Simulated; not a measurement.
Single-point calculation, with input and output: GdAg₂

System: GdAg₂ (3 atoms in the cell).
Method: DFT PBE+U, scalar-relativistic, plane waves, PAW, Ueff = 5 eV on Gd f, spin-polarised.

It belongs to a series of runs on one base structure; here: coarse mesh, to find the state of the open shells. Figures and captions count atoms from 1; the log counts them from 0 in places.

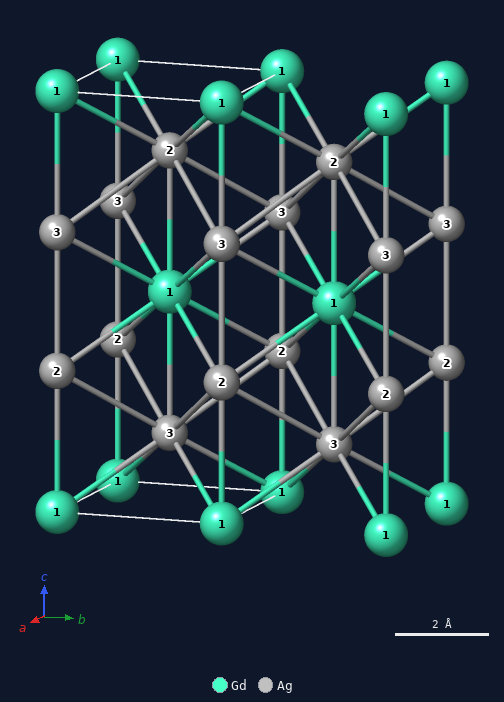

The input geometry (ball-and-stick view of the cell 2 times as large as that of the calculation, set on its symmetry axes, repeated 1 × 2 × 1, seen slightly off an axis; atoms are numbered from 1 in the order of the input). An atom can appear more than once, as a periodic image. Near neighbours in the periodic cell (some may lie outside the picture): Gd has 10 Ag at 3.07 to 3.09 Å; Ag has 5 Ag at 3.04 to 3.09 Å and 5 Gd at 3.07 to 3.09 Å.

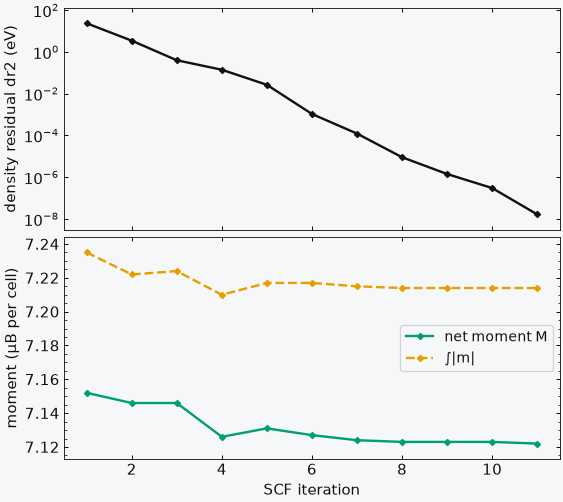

Convergence of the self-consistent field: density residual dr2 and magnetic moment against the SCF iteration. The residual falls at every step. The net moment stays at 7.1 μB per cell.

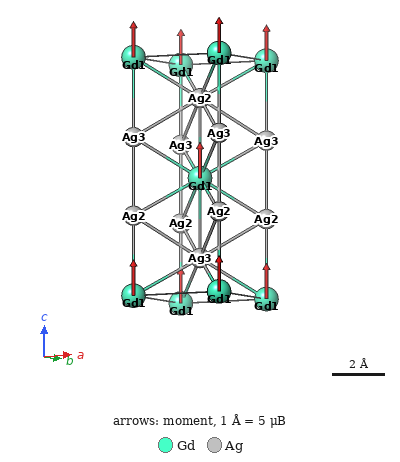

Magnetic moments of the sites as red arrows (ball-and-stick view of the cell 2 times as large as that of the calculation, set on its symmetry axes, seen at an oblique angle; atoms are numbered from 1 in the order of the input); small moments hardly show. The run is collinear, so the axis drawn is arbitrary. Site moments: Gd1 (7.06 μB). They are counted near the atoms and needn't add up to the moment of the cell.

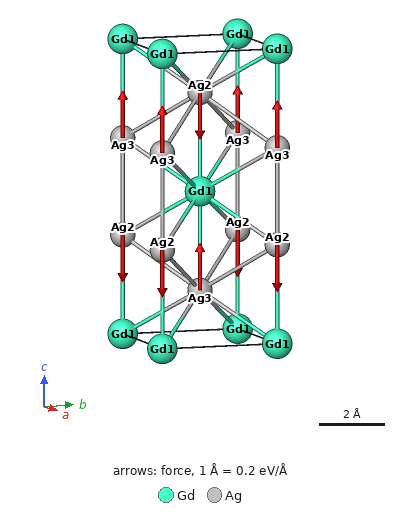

Forces on the atoms as red arrows (ball-and-stick view of the cell 2 times as large as that of the calculation, set on its symmetry axes, seen slightly off an axis; atoms are numbered from 1 in the order of the input). The largest act on Ag2, Ag3 (0.30 eV/Å). The geometry is not a stationary point of this energy.

The input and output of the run follow.

**Input**
```yaml
crystal:
  lattice:
    - [-1.8844068326, 1.8844068326, 4.6121656501]
    - [1.8844068326, -1.8844068326, 4.6121656501]
    - [1.8844068326, 1.8844068326, -4.6121656501]
  atoms:
    - { symbol: Gd, position: [0.0, 0.0, 0.0], spin: 7.0 }
    - { symbol: Ag, position: [0.3353, 0.3353, 0.0] }
    - { symbol: Ag, position: [0.6647, 0.6647, 0.0] }
basis:
  ecutwfc: 420
  ecutrho_ratio: 4
kpoints:
  mp_grid: { grid: [5, 5, 5] }
hamiltonian:
  xc: pbe
  hubbard: { sites: [{ species: Gd, l: f, u_eff: 5.0 }] }
scf:
  occupations: { method: gaussian, width: 0.05 }
output:
  forces: true
  stress: true
  eigenvalues: true
  populations: true
  hubbard: { sites: [{ species: Gd, l: f }] }
magnetization:
  spin_polarized: true
```

Launch command:
```bash
dft run input.yaml --threads 4 --pin off --max-ram 9216MiB --backend cpu --events-out ev --progress --plain --runs-dir out
```

**What the program printed**
```
Gd: projections on atomic orbitals take those of the free atom [Kr 4d10] 4f7 5s2 5p6 5d1 6s2, of charge +0.00 (hamiltonian.pseudopotentials.projection_atoms); the dataset's partial waves leave at most 2.5e-4 of an orbital's norm unspanned inside its sphere
Ag: projections on atomic orbitals take those of the free atom [Ar 3d10] 4s2 4p6 4d10 5s1, of charge +0.00 (hamiltonian.pseudopotentials.projection_atoms); the dataset's partial waves leave at most 1.2e-5 of an orbital's norm unspanned inside its sphere
Engine: dft, aarch64-unknown-linux-gnu
Pseudopotentials: kind: paw
Pseudopotential: Gd, paw, valence charge 18, recommended cutoff 420 eV (normal), Gd.paw
Pseudopotential: Ag, paw, valence charge 19, recommended cutoff 420 eV (normal), Ag.paw
Functional definition: PBE
  parameter kappa = 0.804
  parameter beta = 0.06672455060314922
  exchange = pbe_x(kappa = kappa, mu = beta*pi^2/3)
  correlation = pbe_c(beta = beta)
Crystal: 3 atoms, lattice volume = 65.511 Å³
Basis set: ecut = 420 eV, 1267 PW (Γ), exchange–correlation on 72×72×72 points (8 copies of the dense FFT grid, shifted against one another)
Bands: 38, of which v1, the nominal top of the filled ones, is band 28 counted from 1 (27 counted from 0)
Symmetry: 16 space group operations
Space group: I4/mmm (ITA 139), of the structure as read, at distance tolerance 4.0e-5 Å
Magnetic group: BNS 139.531 (UNI 1191), of the structure as read, at distance tolerance 4.0e-5 Å
k-points: 18 of 125
Non-local potential: Gd, projectors of the file, l = 0: 3, l = 1: 2, l = 2: 2, l = 3: 3
Non-local potential: Ag, projectors of the file, l = 0: 3, l = 1: 2, l = 2: 2, l = 3: 1
PAW form: soft (Blöchl's): semilocal exchange-correlation on the pseudo side does not see the compensation charge
PAW one-centre angular grid: Gd, 590 points (default); XC on 64 Gauss nodes
PAW one-centre angular grid: Ag, 590 points (default); XC on 64 Gauss nodes
Initial density: superposition of atomic densities (chi_scale 0.1, normalization cell, long waves kept (reshape's long-wave potential 0.00 eV rms))
Starting moments: Σ|m| = 7 μB on 1 of 3 sites
Initial wavefunctions: pseudopotential atomic-orbital guess
Functional: x = pbe(κ = 0.804, μ = 0.2195149727645171), c = pbe(β = 0.06672455060314922)
SCF iter   1: F=—  HF=-24517.452539 eV  |F-HF|=—  |Δ(HF+E_count)|=         —  Δρ=8.16e-2 (↑8.16e-2 ↓7.98e-2)  dr2=2.31e1  dr2_m=2.03e-1  M=7.152 μB ∫|m|=7.235 μB  β_m=0.30  ethr=3.10e-3  ⟨swp⟩=5.5  Hψ=4519  notcnv=0
Mixer restart at iter 1: flushing history
preconditioner: auto → Kerker (q_TF=auto, 2.658 Å⁻¹)  [metal: Δε(μ)=0.034 eV  Ē_g=9.463 eV  σ=0.050 eV  W_gap=0.37  n_scr=22 (ndim 8)  ℏωp=28.3 eV  f_vac=0.000  D(μ)=2.42/eV (n_scr^D=14)]
spin=Collinear: Kerker preconditioning applied to the charge; magnetization (m = ρ↑ − ρ↓) channel mixes plain (no charge-response kernel on spin).
SCF iter   2: F=—  HF=-24514.102564 eV  |F-HF|=—  |Δ(HF+E_count)|=    3.35e0  Δρ=3.48e-2 (↑3.01e-2 ↓3.48e-2)  dr2=3.41e0  dr2_m=1.52e-1  M=7.146 μB ∫|m|=7.222 μB  β_m=0.38  ethr=3.10e-3  ⟨swp⟩=2.9  Hψ=2956  notcnv=0  defer=59
SCF iter   3: F=—  HF=-24513.755784 eV  |F-HF|=—  |Δ(HF+E_count)|=   3.47e-1  Δρ=2.00e-2 (↑1.16e-2 ↓2.00e-2)  dr2=3.93e-1  dr2_m=8.29e-2  M=7.146 μB ∫|m|=7.224 μB  β_m=0.66  ethr=3.10e-3  ⟨swp⟩=2.1  Hψ=2313  notcnv=0  defer=59
SCF iter   4: F=—  HF=-24514.112879 eV  |F-HF|=—  |Δ(HF+E_count)|=   3.57e-1  Δρ=7.56e-3 (↑7.56e-3 ↓5.43e-3)  dr2=1.38e-1  dr2_m=5.17e-3  M=7.126 μB ∫|m|=7.210 μB  β_m=0.62  ethr=7.01e-4  ⟨swp⟩=2.6  Hψ=2527  notcnv=0  defer=59
SCF iter   5: F=—  HF=-24514.086523 eV  |F-HF|=—  |Δ(HF+E_count)|=   2.64e-2  Δρ=2.61e-3 (↑2.61e-3 ↓2.50e-3)  dr2=2.62e-2  dr2_m=1.97e-5  M=7.131 μB ∫|m|=7.217 μB  β_m=0.81  ethr=2.46e-4  ⟨swp⟩=2.8  Hψ=2455  notcnv=0  defer=60
SCF iter   6: F=—  HF=-24514.080013 eV  |F-HF|=—  |Δ(HF+E_count)|=   6.51e-3  Δρ=6.55e-4 (↑3.79e-4 ↓6.55e-4)  dr2=1.05e-3  dr2_m=3.87e-5  M=7.127 μB ∫|m|=7.217 μB  β_m=0.90  ethr=4.68e-5  ⟨swp⟩=2.0  Hψ=2130  notcnv=0  defer=60
SCF iter   7: F=—  HF=-24514.079683 eV  |F-HF|=—  |Δ(HF+E_count)|=   3.30e-4  Δρ=4.45e-4 (↑1.30e-4 ↓4.45e-4)  dr2=1.21e-4  dr2_m=2.14e-5  M=7.124 μB ∫|m|=7.215 μB  β_m=0.90  ethr=1.87e-6  ⟨swp⟩=2.0  Hψ=2502  notcnv=0  defer=60
SCF iter   8: F=—  HF=-24514.079876 eV  |F-HF|=—  |Δ(HF+E_count)|=   1.93e-4  Δρ=7.41e-5 (↑4.83e-5 ↓7.41e-5)  dr2=8.91e-6  dr2_m=8.07e-7  M=7.123 μB ∫|m|=7.214 μB  β_m=0.95  ethr=2.15e-7  ⟨swp⟩=2.0  Hψ=2303  notcnv=0  defer=60
SCF iter   9: F=—  HF=-24514.079874 eV  |F-HF|=—  |Δ(HF+E_count)|=   1.89e-6  Δρ=2.88e-5 (↑1.09e-5 ↓2.88e-5)  dr2=1.40e-6  dr2_m=1.08e-7  M=7.123 μB ∫|m|=7.214 μB  β_m=0.97  ethr=1.59e-8  ⟨swp⟩=2.0  Hψ=2203  notcnv=0  defer=60
SCF iter  10: F=—  HF=-24514.079875 eV  |F-HF|=—  |Δ(HF+E_count)|=   1.45e-7  Δρ=1.13e-5 (↑7.08e-6 ↓1.13e-5)  dr2=2.98e-7  dr2_m=1.56e-8  M=7.123 μB ∫|m|=7.214 μB  β_m=0.99  ethr=2.51e-9  ⟨swp⟩=2.0  Hψ=2090  notcnv=0  defer=60
SCF iter  11: F=-24514.079875 eV  HF=-24514.079875 eV  |F-HF|=1.32e-8  |Δ(HF+E_count)|=   4.26e-8  Δρ=2.87e-6 (↑2.87e-6 ↓2.60e-6)  dr2=1.63e-8  dr2_m=7.20e-11  M=7.122 μB ∫|m|=7.214 μB  ethr=1.79e-10  ⟨swp⟩=9.3  Hψ=6289  notcnv=0
SCF 1 converged in 11 iterations: F = -24514.079875 eV  dr2 = 1.63e-8
  greatest PAW one-centre occupation: 1.001 electrons in one spin orbital (limit 2), on the Ag atom at site 2 (counted from 0), in its partial waves of l = 0
SCF converged after 11 iterations
Magnetization: 7.1224 μB (31.5612 up, 24.4388 down)
Absolute magnetization: 7.2136 μB (∫|ρ↑−ρ↓|, with the PAW one-centre terms)
Spin contamination: 0.0112 ħ² per cell (⟨S²⟩ above its minimum at these occupations)
Per-site moments (μB) at R_I (Å): [(7.057120884249782, 1.2653796896358236), (-0.01843017471506026, 1.2533790762429253), (-0.01843017471505984, 1.2533790762429253)]
Free energy (F): -24514.079875 eV
Harris-Foulkes:  -24514.079875 eV  (|F-HF|=1.32e-8)
Internal energy: -24514.077200 eV  (E = F + TS)
E sigma→0 (E₀):  -24514.078537 eV
Entropy (-TS):   -0.002675 eV (-0.892 meV/atom)
Fermi energy:    15.475098 eV
--- Per-component energies (eV) ---
  E_band       = -559.256988
  E_kinetic    = 1459.286885
  E_local      = -6792.245108  (includes V_loc(G=0)·N_el)
  E_nonlocal   = 441.485822
  E_hartree    = 2998.072171
  E_xc         = -605.282567
  E_vxc        = -725.626932  (∫ρ·V_xc dr)
  E_hubbard    = 0.057234  (on-site DFT+U / exact-exchange correction)
  E_vhub       = -17.430994  (the Hubbard potential's part of the band-sum identity)
  E_paw        = -14248.903786  (= ΣΔE_a)
  E_vpaw       = -920.860779  (= ΣTr[D̂ρ^β])
  E_aug_tail   = 0.000611  (compensation charges beyond the density's cutoff)
  E_ewald      = -7766.548462
  E_smearing   = -0.002675  (= −TS)
  E_closure    = 0.000000  (closes the sum)
  Σ components = -24514.079875   (vs F -24514.079875, Δ=0.00e0)
--- Forces (eV/Å), atoms counted from 1 ---
  atom   1  Gd    -0.00000000     0.00000000     0.00000000
  atom   2  Ag     0.00000000    -0.00000000    -0.29747470
  atom   3  Ag     0.00000000     0.00000000     0.29747470
  max |Σ_I F_I| component: 5.55e-17 eV/Å
--- Stress (GPa, compression-positive) ---
        1.955480       0.000000      -0.000000
        0.000000       1.955480      -0.000000
       -0.000000      -0.000000       2.023522
  P = ⅓ Tr σ = 1.9782 GPa (19.782 kbar)
--- Band table (eV; the first three rows and the last of 36) ---
  k-point 0 ↑: bands = ["-76.9915", "-76.9865", "-40.4755", "-40.4494", "-40.4494", "-40.4381", "-40.4283", "-40.4283", "-30.2475", "-7.6226", "-7.5053", "-7.5053", "7.4920", "7.5239", "7.5239", "7.5318", "7.5450", "7.5740", "7.5740", "8.7257", "10.0606", "10.2791", "10.4490", "10.4859", "10.5767", "10.7221", "10.7221", "10.8435", "10.8435", "11.3501", "14.1079", "15.8213", "16.8606", "16.8606", "18.1663", "19.1939", "23.0810", "24.1821"]
  k-point 1 ↑: bands = ["-76.9908", "-76.9871", "-40.4747", "-40.4512", "-40.4491", "-40.4363", "-40.4327", "-40.4281", "-30.2394", "-7.6048", "-7.5884", "-7.5820", "7.5257", "7.5259", "7.5327", "7.5387", "7.5436", "7.5477", "7.5658", "9.5644", "10.1500", "10.2128", "10.3468", "10.4992", "10.5135", "10.7405", "10.7415", "10.8076", "11.0845", "11.3735", "14.8799", "15.9344", "16.1736", "16.3788", "17.6198", "19.8057", "22.1041", "22.9349"]
  k-point 2 ↑: bands = ["-76.9896", "-76.9882", "-40.4703", "-40.4541", "-40.4525", "-40.4457", "-40.4278", "-40.4265", "-30.2267", "-7.7046", "-7.7032", "-7.5827", "7.5206", "7.5324", "7.5329", "7.5498", "7.5593", "7.5660", "7.5691", "9.6851", "10.0538", "10.2790", "10.4244", "10.5737", "10.6024", "10.8549", "11.0399", "11.1475", "11.3624", "12.8044", "14.3171", "14.5802", "16.5028", "17.0885", "17.9082", "18.2675", "21.3443", "22.2889"]
  k-point 17 ↓: bands = ["-77.0035", "-77.0016", "-40.4820", "-40.4690", "-40.4623", "-40.4605", "-40.4416", "-40.4406", "-27.1377", "-5.3953", "-5.3404", "-5.2160", "9.7173", "9.8743", "10.0957", "10.1880", "10.2141", "10.2591", "11.0431", "11.2276", "11.2338", "11.3089", "12.1178", "12.2574", "16.2650", "17.4916", "17.7128", "17.7640", "17.7867", "17.8234", "17.8588", "17.8795", "18.1432", "18.6704", "18.6775", "19.4156", "20.0617", "22.7242"]
Occupation matrices written to [file]
--- Löwdin populations: 3 sites ---
  site symbol       q [e]    m [muB]
     0     Gd     18.2822     7.1627
     1     Ag     18.7011    -0.0315
     2     Ag     18.7011    -0.0315
  spilling = 0.005637 (of n_electrons = 56.000000)
--- Occupation matrices: 1 shell (run DFT+U table (all-electron-ortho-atomic); ε = 1.36e-4) ---
  Gd0 f_4F: site group D4h (4/mmm)
  Gd0 f_4F up     Tr n = 6.9976  λ = 0.999 0.999 1.000 1.000 1.000 1.000 1.000  [4× z3 0.25 Eu(0.50) | 3× z(x2-y2) 0.33 Eu(0.67)]
  Gd0 f_4F dn     Tr n = 0.0206  λ = 0.002 0.002 0.002 0.003 0.003 0.004 0.004  [2× xz2 0.25 Eu(1.00) | z3 1.00 A2u(1.00) | z(x2-y2) 1.00 B2u(1.00) | xyz 1.00 B1u(1.00) | 2× x(x2-3y2) 0.25 Eu(1.00)]
  Tr n, λ and their labels are of the run-group-symmetrised matrices; stabiliser: 16 of 32 elements of G0×{1,Θ} (closed), max defect 2.8e-15 at τ = 2.9e-5
```

**File populations.tsv**
```
# site	symbol	l	j	q_up	q_dn
# orbitals = lowdin
# n_electrons = 56.000000
# spilling = 0.005637
# projection_atom_Gd: [Kr 4d10] 4f7 5s2 5p6 5d1 6s2
# projection_atom_Ag: [Ar 3d10] 4s2 4p6 4d10 5s1
0	Gd	0_5S	-	0.986851	0.989281
0	Gd	0_6S	-	0.412219	0.400157
0	Gd	1_5P	-	2.994619	2.990395
0	Gd	2_5D	-	1.330593	1.155742
0	Gd	3_4F	-	6.998151	0.024203
1	Ag	0_4S	-	0.991061	0.990794
1	Ag	0_5S	-	0.485240	0.506181
1	Ag	1_4P	-	2.995460	2.994975
1	Ag	2_4D	-	4.863034	4.874307
2	Ag	0_4S	-	0.991061	0.990794
2	Ag	0_5S	-	0.485240	0.506181
2	Ag	1_4P	-	2.995460	2.994975
2	Ag	2_4D	-	4.863034	4.874307
```

**Key numbers**

- outcome: converged
- space group (tolerance 0.01 Å): I4/mmm (139)
- electrons treated: 56
- free energy: −24514.0799 eV
- Fermi energy: 15.475 eV
- gap on the k-point mesh: none (metallic)
- net moment of the cell: 7.12 μB
- integrated absolute moment: 7.21 μB
- pressure: 1.98 GPa
- largest force (length of the vector): 0.297 eV/Å
- hardware: 4 threads of Arm Neoverse V2, 112 GiB of memory available, shared host
- wall time: 2.8 s (CPU time 9.2 s)
- peak memory: 0.47 GiB

**Remarks**

DFT+U on an f shell has many self-consistent states, and spin–orbit coupling is left out here.
